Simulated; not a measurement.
## Run report: ZrSe₂, single-point calculation

The run: single-point calculation of ZrSe₂ (slab, 6 atoms in the cell). Method and program: DFT PBE+D3(BJ), scalar-relativistic, plane waves, PAW, PAW set soft_1, no spin polarisation.

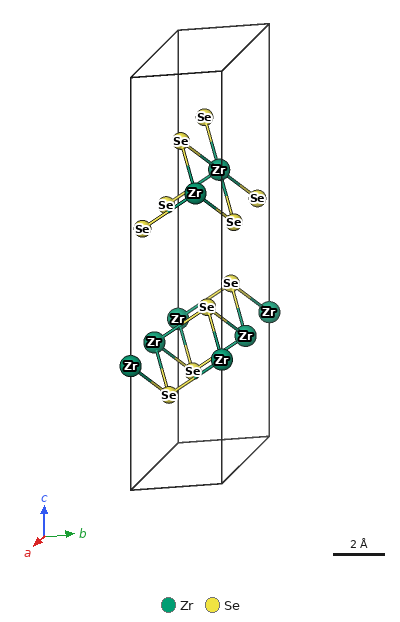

Figure 1. The structure (ball-and-stick view of the 2 × 1 repeat of the cell, with the vacuum cut short, seen slightly off an axis). An atom can appear more than once, as a periodic image. Near neighbours in the periodic cell (some may lie outside the picture): Zr has 6 Se at 2.69 Å; Se has 3 Zr at 2.69 Å.

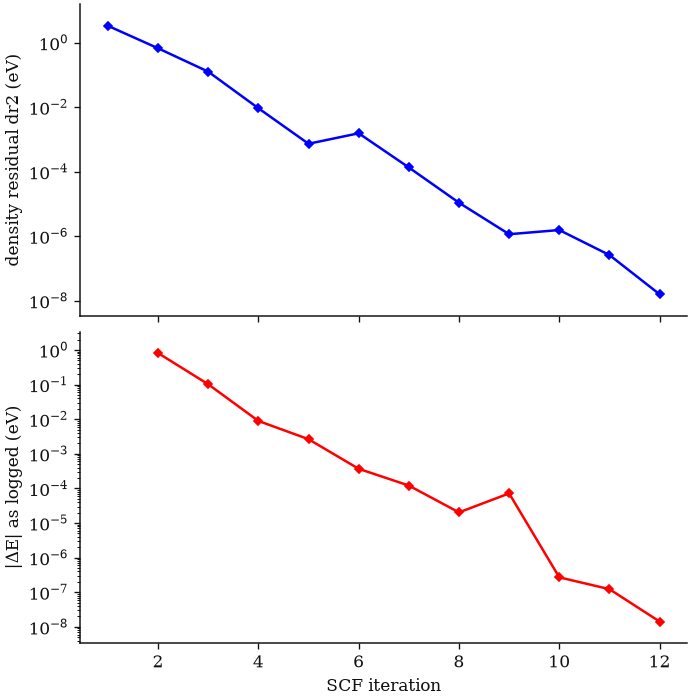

Figure 2. Convergence of the self-consistent field: density residual dr2 and size of the energy change against the SCF iteration. The residual comes down, with one marked jump up, by a factor of about 2, at step 6.

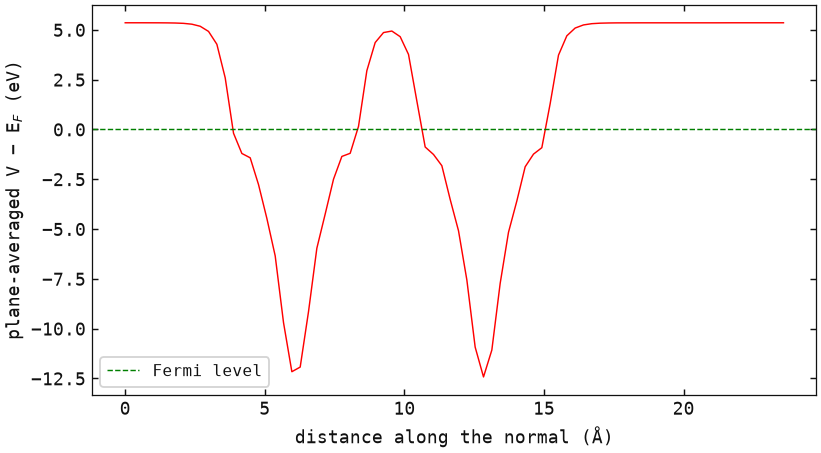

Figure 3. Plane average of the electrostatic potential energy of an electron across the cell, from the Fermi level. The vacuum level lies 5.35 eV above the Fermi level.

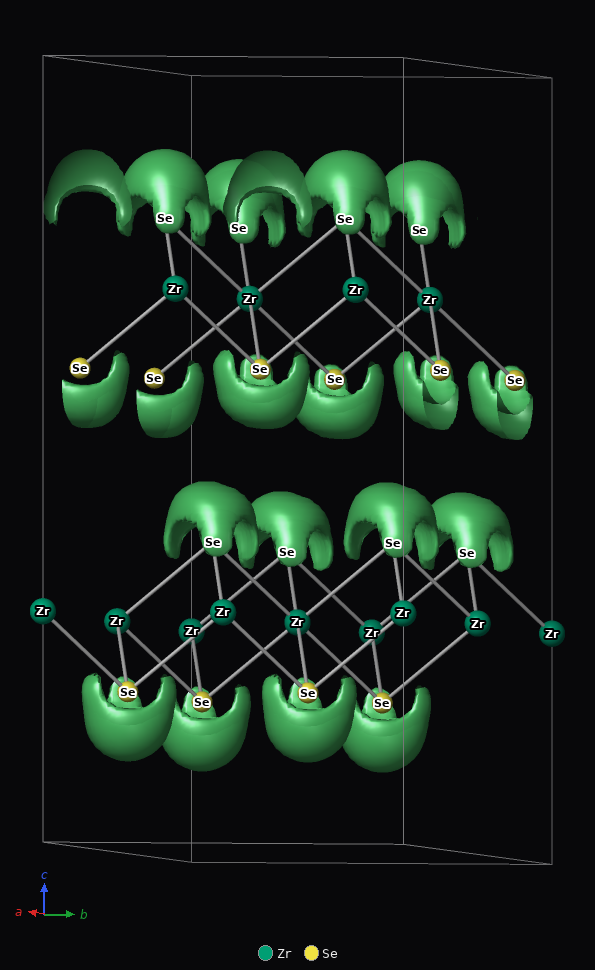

Figure 4. Isosurface of the ELF at 0.8 (green), seen at an oblique angle. Only the valence region is drawn (cores and ρ < 0.01 e/Å³ removed). Sticks mark near contacts. Along the contacts the grid gives the following. Zr–Se (2.69 Å): the ELF is about 0.45 at the midpoint. Core electrons are frozen (PAW), so the fields are smoothed inside the atomic spheres.

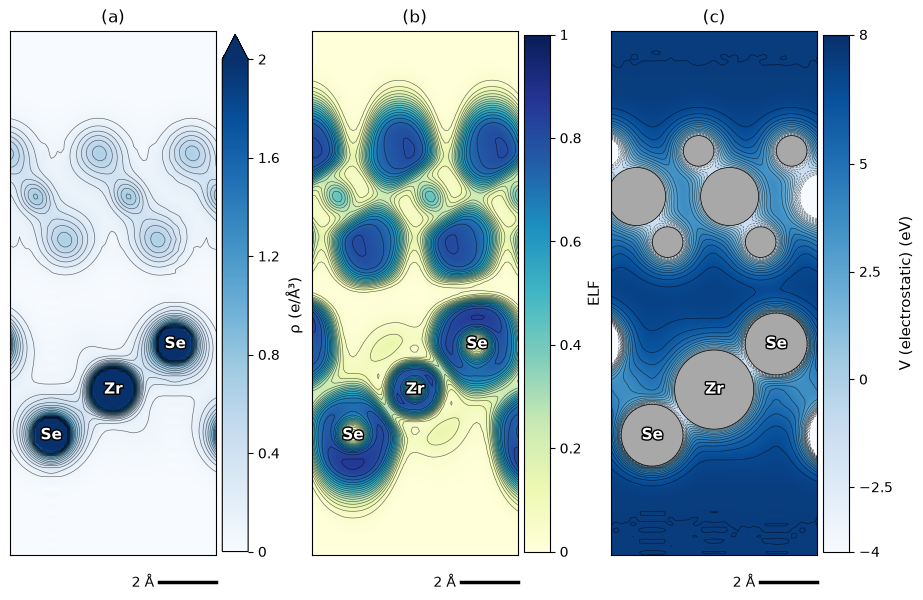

Figure 5. (a) valence pseudo-density; (b) electron localisation function; (c) electrostatic potential (local pseudopotential plus Hartree) felt by an electron on the (110) plane of the calculation cell, a cut from vacuum to vacuum. Grey discs, where drawn, cover atomic cores. The section cuts through Zr and Se sites. Zr–Se (2.69 Å): the density is about 0.39 e/Å³ at the midpoint; the ELF is about 0.45 at the midpoint. The density dies away to nearly zero in the vacuum. The strong features right at Zr lie inside the PAW spheres (semicore, d or f shells) and say nothing about bonding.

The input and output of the run follow.

**Input**
```yaml
crystal:
  lattice:
    - [3.7546337894, 0.0, 0.0]
    - [-1.8773168947, 3.2516082435, 0.0]
    - [0.0, 0.0, 23.8752118018]
  atoms:
    - { symbol: Zr, position: [0.0, 0.0, 0.2552355556] }
    - { symbol: Se, position: [0.3333333333, 0.6666666667, 0.321991108] }
    - { symbol: Se, position: [0.6666666667, 0.3333333333, 0.1884800033] }
    - { symbol: Zr, position: [-0.1666666667, 0.6666666667, 0.5378552851] }
    - { symbol: Se, position: [0.1666666667, 1.3333333333, 0.6046108375] }
    - { symbol: Se, position: [0.5, 1.0, 0.4710997328] }
basis:
  ecutwfc: 420
kpoints:
  mp_grid: { grid: [9, 9, 1] }
hamiltonian:
  xc: pbe
  pseudopotentials: { kind: paw, paw: { folder: soft_1 } }
  dispersion: d3bj
scf:
  occupations: { method: gaussian, width: 0.05 }
output:
  forces: true
  eigenvalues: true
  write_density: true
  write_potential: true
  elf: true
  volumetric_format: npy
efield:
  axis: 3
  dipole_correction: true
  ramp_width: 0.04
```

Command:
```bash
dft run input.yaml --threads 1 --pin off --max-ram 3072MiB --backend cpu --events-out ev --progress --plain --runs-dir out
```

**Log**
```
Engine: dft, aarch64-unknown-linux-gnu
Pseudopotentials: kind: paw
Pseudopotential: Zr, paw, valence charge 12, recommended cutoff 420 eV (normal), [file]
Pseudopotential: Se, paw, valence charge 16, recommended cutoff 420 eV (normal), [file]
Functional definition: PBE
  parameter kappa = 0.804
  parameter beta = 0.06672455060314922
  exchange = pbe_x(kappa = kappa, mu = beta*pi^2/3)
  correlation = pbe_c(beta = beta)
Crystal: 6 atoms, lattice volume = 291.483 Å³
Basis set: ecut = 420 eV, 5719 PW (Γ), exchange–correlation on 54×54×320 points (8 copies of the dense FFT grid, shifted against one another)
Bands: 53, of which v1, the nominal top of the filled ones, is band 44 counted from 1 (43 counted from 0)
Symmetry: 2 space group operations
k-points: 25 of 81 (time reversal used)
Non-local potential: Zr, projectors of the file, l = 0: 3, l = 1: 2, l = 2: 2, l = 3: 1
Non-local potential: Se, projectors of the file, l = 0: 2, l = 1: 2, l = 2: 3, l = 3: 1
PAW form: soft (Blöchl's): semilocal exchange-correlation on the pseudo side does not see the compensation charge
PAW one-centre angular grid: Zr, 590 points (default); XC on 64 Gauss nodes
PAW one-centre angular grid: Se, 590 points (default); XC on 64 Gauss nodes
Initial density: superposition of atomic densities (neutral atoms: chi_scale 0, normalization atom)
Initial wavefunctions: pseudopotential atomic-orbital guess
Functional: x = pbe(κ = 0.804, μ = 0.2195149727645171), c = pbe(β = 0.06672455060314922)
SCF iter   1: F=—  HF=-30254.989847 eV  |F-HF|=—  |Δ(HF+E_count)|=         —  Δρ=2.74e-2  dr2=3.33e0  ethr=3.10e-3  p=0.000 e·Å  D=3.95e-7 V/Å  ΔV_dip=-0.00 eV  dr2_dipole=2.70e-12  V_vac-E_F(+/−)=6.56/6.56 eV  ⟨swp⟩=7.4  Hψ=4970  notcnv=0  defer=2
efield: sawtooth ramp at fractional position 0.8765 (placed from the atoms, in the widest stretch of the axis that holds none; the zero of the levels goes with the place), width 0.0400; the density the first Hamiltonian is built on has a dipole p = 0.000 e·Å; the dipole correction subtracts the counter field D = 3.95e-7 V/Å, which shifts the + side's vacuum level by -0.00 eV against the − side's; the planar-averaged density in the ramp window peaks in size at 1.1e-6 e/Å³
preconditioner: auto → Resta (q_TF=auto, 2.235 Å⁻¹)  ε∞=3.3  [insulator: Δε(μ)=0.915 eV  Ē_g=8.176 eV  σ=0.050 eV  W_gap=1.00  n_scr=70 (ndim 8)  ℏωp=12.3 eV  f_vac=0.458  D(μ)=0.00/eV (n_scr^D=0)  ε∞_Penn≈3.3  vacuum switching on, ρ_ref=4.8e-3 e/Å³]
SCF iter   2: F=—  HF=-30254.177313 eV  |F-HF|=—  |Δ(HF+E_count)|=   8.13e-1  Δρ=1.21e-2  dr2=6.69e-1  ethr=3.10e-3  p=-0.000 e·Å  D=-6.93e-6 V/Å  ΔV_dip=0.00 eV  dr2_dipole=1.06e-8  V_vac-E_F(+/−)=6.20/6.20 eV  ⟨swp⟩=3.0  Hψ=2139  notcnv=0  defer=71
SCF iter   3: F=—  HF=-30254.075096 eV  |F-HF|=—  |Δ(HF+E_count)|=   1.02e-1  Δρ=6.18e-3  dr2=1.26e-1  ethr=7.60e-4  p=0.000 e·Å  D=2.47e-5 V/Å  ΔV_dip=-0.00 eV  dr2_dipole=5.59e-8  V_vac-E_F(+/−)=5.70/5.70 eV  ⟨swp⟩=2.2  Hψ=1778  notcnv=0  defer=71
SCF iter   4: F=—  HF=-30254.066193 eV  |F-HF|=—  |Δ(HF+E_count)|=   8.90e-3  Δρ=1.69e-3  dr2=9.27e-3  ethr=1.44e-4  p=-0.000 e·Å  D=-3.30e-5 V/Å  ΔV_dip=0.00 eV  dr2_dipole=1.35e-7  V_vac-E_F(+/−)=5.50/5.50 eV  ⟨swp⟩=2.4  Hψ=1828  notcnv=0  defer=71
SCF iter   5: F=—  HF=-30254.068835 eV  |F-HF|=—  |Δ(HF+E_count)|=   2.64e-3  Δρ=3.70e-4  dr2=7.33e-4  ethr=1.05e-5  p=0.000 e·Å  D=1.13e-4 V/Å  ΔV_dip=-0.00 eV  dr2_dipole=1.53e-6  V_vac-E_F(+/−)=5.38/5.38 eV  ⟨swp⟩=2.0  Hψ=1589  notcnv=0  defer=71
SCF iter   6: F=—  HF=-30254.069204 eV  |F-HF|=—  |Δ(HF+E_count)|=   3.69e-4  Δρ=2.32e-4  dr2=1.55e-3  ethr=8.33e-7  p=-0.001 e·Å  D=-3.93e-4 V/Å  ΔV_dip=0.01 eV  dr2_dipole=1.78e-5  V_vac-E_F(+/−)=5.38/5.38 eV  ⟨swp⟩=2.4  Hψ=2429  notcnv=0  defer=71
SCF iter   7: F=—  HF=-30254.069084 eV  |F-HF|=—  |Δ(HF+E_count)|=   1.21e-4  Δρ=1.13e-4  dr2=1.35e-4  ethr=8.33e-7  p=0.000 e·Å  D=9.17e-5 V/Å  ΔV_dip=-0.00 eV  dr2_dipole=1.02e-6  V_vac-E_F(+/−)=5.36/5.36 eV  ⟨swp⟩=2.0  Hψ=1524  notcnv=0  defer=71
SCF iter   8: F=—  HF=-30254.069064 eV  |F-HF|=—  |Δ(HF+E_count)|=   2.03e-5  Δρ=4.05e-5  dr2=1.09e-5  ethr=1.53e-7  p=-0.000 e·Å  D=-3.26e-5 V/Å  ΔV_dip=0.00 eV  dr2_dipole=1.34e-7  V_vac-E_F(+/−)=5.36/5.35 eV  ⟨swp⟩=2.2  Hψ=1648  notcnv=0  defer=71
SCF iter   9: F=—  HF=-30254.069135 eV  |F-HF|=—  |Δ(HF+E_count)|=   7.18e-5  Δρ=1.16e-5  dr2=1.15e-6  ethr=1.24e-8  p=0.000 e·Å  D=6.56e-5 V/Å  ΔV_dip=-0.00 eV  dr2_dipole=5.00e-7  V_vac-E_F(+/−)=5.35/5.36 eV  ⟨swp⟩=3.0  Hψ=2589  notcnv=0  defer=71
SCF iter  10: F=—  HF=-30254.069136 eV  |F-HF|=—  |Δ(HF+E_count)|=   2.70e-7  Δρ=8.46e-6  dr2=1.55e-6  ethr=1.30e-9  p=-0.000 e·Å  D=-8.80e-5 V/Å  ΔV_dip=0.00 eV  dr2_dipole=8.79e-7  V_vac-E_F(+/−)=5.36/5.35 eV  ⟨swp⟩=2.2  Hψ=1595  notcnv=0  defer=71
SCF iter  11: F=—  HF=-30254.069136 eV  |F-HF|=—  |Δ(HF+E_count)|=   1.23e-7  Δρ=3.50e-6  dr2=2.60e-7  ethr=1.30e-9  p=-0.000 e·Å  D=-3.52e-5 V/Å  ΔV_dip=0.00 eV  dr2_dipole=1.39e-7  V_vac-E_F(+/−)=5.35/5.35 eV  ⟨swp⟩=2.0  Hψ=1443  notcnv=0  defer=71
SCF iter  12: F=-30254.069136 eV  HF=-30254.069136 eV  |F-HF|=1.80e-8  |Δ(HF+E_count)|=   1.43e-8  Δρ=9.70e-7  dr2=1.58e-8  ethr=1.14e-10  p=-0.000 e·Å  D=-8.35e-6 V/Å  ΔV_dip=0.00 eV  dr2_dipole=8.05e-9  V_vac-E_F(+/−)=5.35/5.35 eV  ⟨swp⟩=18.0  Hψ=9395  notcnv=0
SCF 1 converged in 12 iterations: F = -30254.069136 eV  dr2 = 1.58e-8
  greatest PAW one-centre occupation: 1.000 electrons in one spin orbital (limit 2), on the Se atom at site 1 (counted from 0), in its partial waves of l = 2
SCF converged after 12 iterations
Free energy (F): -30254.069136 eV
Harris-Foulkes:  -30254.069136 eV  (|F-HF|=1.80e-8)
Internal energy: -30254.069136 eV  (E = F + TS)
E sigma→0 (E₀):  -30254.069136 eV
Entropy (-TS):   -0.000000 eV (-0.000 meV/atom)
Fermi energy:    2.049833 eV
Dipole field:    D = 0.000092 V/Å  (p = 0.000148 e·Å, saw-weighted, corrected)
Work function:   Φ+ = 5.3529 eV   Φ− = 5.3551 eV
Levels:          The Fermi level and band energies are counted from a zero that moves with the ramp; work functions are not
--- Per-component energies (eV) ---
  E_band       = -2394.492298
  E_kinetic    = 1074.610315
  E_local      = -63438.814769  (includes V_loc(G=0)·N_el)
  E_nonlocal   = -1272.352153
  E_hartree    = 31455.373972
  E_xc         = -651.772562
  E_vxc        = -729.437417  (∫ρ·V_xc dr)
  E_paw        = -14446.611513  (= ΣΔE_a)
  E_vpaw       = -939.250696  (= ΣTr[D̂ρ^β])
  E_aug_tail   = -0.001559  (compensation charges beyond the density's cutoff)
  E_efield     = 0.000000  (sawtooth field / dipole correction)
  E_vefield    = 0.000000  (∫n·V_field dr)
  E_ewald      = 17027.378924
  E_disp       = -1.879789  (pairwise vdW)
  E_smearing   = -0.000000  (= −TS)
  E_closure    = 0.000000  (closes the sum)
  Σ components = -30254.069136   (vs F -30254.069136, Δ=0.00e0)
--- Forces (eV/Å), atoms counted from 1 ---
  atom   1  Zr     0.00000000    -0.00119957     0.04841033
  atom   2  Se     0.00000000    -0.01850247     0.04574808
  atom   3  Se     0.00000000    -0.00531962     0.00471851
  atom   4  Zr     0.00000000     0.00119937    -0.04830826
  atom   5  Se     0.00000000     0.00531913    -0.00480312
  atom   6  Se     0.00000000     0.01850341    -0.04582196
  max |Σ_I F_I| component: 5.64e-5 eV/Å
--- Band table (eV; the first three rows and the last of 25) ---
  k-point 0: bands = ["-47.5656", "-47.5655", "-45.0159", "-45.0158", "-45.0145", "-45.0145", "-45.0101", "-45.0099", "-45.0077", "-45.0076", "-45.0064", "-45.0064", "-44.9893", "-44.9891", "-44.9891", "-44.9889", "-44.9826", "-44.9824", "-44.9824", "-44.9821", "-44.9819", "-44.9817", "-25.6110", "-25.6109", "-25.4962", "-25.4961", "-25.4947", "-25.4946", "-11.2097", "-11.1422", "-10.3355", "-10.2444", "-2.4982", "-2.1315", "-0.6403", "-0.6369", "-0.6327", "-0.6290", "0.2827", "1.0155", "1.8502", "1.8619", "1.8752", "1.8870", "2.9745", "2.9762", "2.9777", "2.9789", "3.3949", "3.6672", "6.3247", "6.3271", "6.3472"]
  k-point 1: bands = ["-47.5642", "-47.5641", "-45.0157", "-45.0157", "-45.0145", "-45.0145", "-45.0100", "-45.0098", "-45.0076", "-45.0076", "-45.0064", "-45.0064", "-44.9892", "-44.9890", "-44.9890", "-44.9888", "-44.9826", "-44.9824", "-44.9823", "-44.9821", "-44.9819", "-44.9816", "-25.6053", "-25.6052", "-25.5185", "-25.5184", "-25.5013", "-25.5012", "-11.0991", "-11.0319", "-10.3258", "-10.2400", "-2.3408", "-1.9824", "-1.0459", "-0.9287", "-0.5847", "-0.5698", "0.6613", "0.9028", "0.9608", "1.2444", "1.4435", "1.4819", "3.0142", "3.0273", "3.4130", "3.4304", "3.6593", "3.9756", "5.6652", "5.8036", "6.2320"]
  k-point 2: bands = ["-47.5608", "-47.5607", "-45.0154", "-45.0154", "-45.0145", "-45.0145", "-45.0099", "-45.0097", "-45.0074", "-45.0074", "-45.0064", "-45.0064", "-44.9892", "-44.9889", "-44.9886", "-44.9884", "-44.9827", "-44.9824", "-44.9822", "-44.9820", "-44.9817", "-44.9815", "-25.5923", "-25.5922", "-25.5770", "-25.5769", "-25.5143", "-25.5142", "-10.8093", "-10.7436", "-10.2952", "-10.2240", "-1.9583", "-1.6873", "-1.4802", "-1.2910", "-0.4939", "-0.4705", "-0.4589", "-0.4257", "0.9176", "0.9530", "0.9963", "1.2127", "2.7226", "2.7671", "3.9801", "4.0077", "4.0848", "4.3840", "5.3685", "5.6964", "6.1954"]
  k-point 24: bands = ["-47.5553", "-47.5552", "-45.0157", "-45.0157", "-45.0136", "-45.0136", "-45.0098", "-45.0095", "-45.0075", "-45.0075", "-45.0060", "-45.0060", "-44.9890", "-44.9888", "-44.9880", "-44.9877", "-44.9824", "-44.9823", "-44.9821", "-44.9821", "-44.9815", "-44.9813", "-25.6496", "-25.6495", "-25.5697", "-25.5696", "-25.5583", "-25.5582", "-10.3179", "-10.2378", "-10.2123", "-10.1708", "-1.9076", "-1.8662", "-1.7244", "-1.5604", "-0.9664", "-0.6630", "-0.5064", "-0.4698", "-0.4025", "-0.3983", "0.4228", "0.7060", "3.3574", "3.4659", "3.7176", "3.9328", "4.7669", "4.7745", "5.5597", "5.6637", "6.7189"]
```

**Key numbers**

```json
{"quantity": "outcome", "value": "converged"}
{"quantity": "electrons treated", "value": "88"}
{"quantity": "free energy", "value": "−30254.0691 eV"}
{"quantity": "work function, top face", "value": "5.35 eV"}
{"quantity": "work function, bottom face", "value": "5.36 eV"}
{"quantity": "Fermi energy", "value": "2.050 eV"}
{"quantity": "gap on the k-point mesh", "value": "0.33 eV"}
{"quantity": "work function (upper face)", "value": "5.35 eV"}
{"quantity": "largest force (length of the vector)", "value": "0.049 eV/Å"}
{"quantity": "hardware", "value": "1 thread of Arm Neoverse V1, 24 GiB of memory available, shared host"}
{"quantity": "wall time", "value": "56 s"}
{"quantity": "peak memory", "value": "0.58 GiB"}
```
